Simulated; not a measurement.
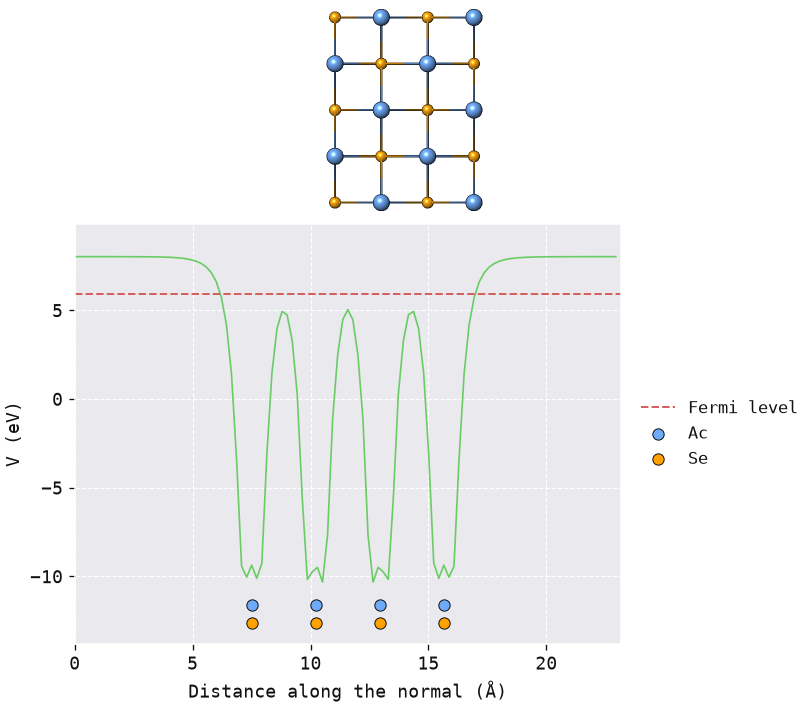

Plane-averaged electrostatic potential energy of an electron across the slab; circles at the bottom mark the heights of the atoms. The structure is drawn too.

The material is a (110) slab cut from AcSe (Pm-3m), unrelaxed, ended by AcSe planes, 8 atoms in the cell.

Method: DFT PBE, scalar-relativistic, plane waves, PAW, no spin polarisation, 9×7×1 k mesh, 600 eV cutoff.

### What is the work function?

The work function is 2.10 eV, the same on both faces. The two vacuum levels agree, so the slab has no net dipole along its normal.

### How thick are slab and vacuum?

The outermost atoms are 8.2 Å apart, which leaves 15.0 Å of vacuum in a cell 23.2 Å high.

Spin-orbit coupling is left out, which matters for Ac.

The PBE single point behind this (8 atoms in its input) took 2.3 min on 2 threads of Arm Neoverse V2, with a peak memory of 2.3 GiB. The host was shared, so the time is rough. The program was a development build.
